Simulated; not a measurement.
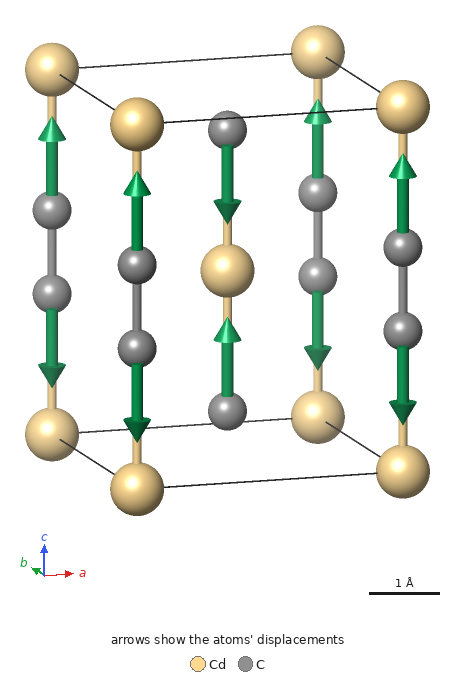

Phonons of crystalline CdC$_{2}$ (a generated structure) relaxed at 1 GPa, space group I4/mmm (No. 139), at the zone centre. The optical levels lie at 128i (×2), 331 (×2), 552, 2024 cm⁻¹. One mode is drawn. Displacements are drawn as green arrows; their common scale and sign are arbitrary. The picture is a ball-and-stick view of the conventional cell (2 times the calculation's cell), seen slightly off an axis. Lengths and directions refer to the drawn axes.

Theory: DFT LDA, scalar-relativistic, plane waves, PAW. (plane-wave cutoff 420 eV; k-point mesh 8 × 8 × 8; occupations fixed; target pressure 1 GPa; no spin polarisation)

Frequencies are those without the non-analytic (LO–TO) term.

Which of these frequencies is the drawn mode's?

The level at 2024 cm⁻¹. This is the A₁g mode, the highest optical level (1 lower level is imaginary, so the structure is unstable), Raman-active by symmetry. The Cd atoms stay at rest; all motion is along c; atoms of one kind move against one another, with no net shift of their sublattice; of the bonds it mainly stretches C–C.

Timing: the LDA phonon run behind this took 79 s of wall time on one thread (processor not recorded). The program was a development build.
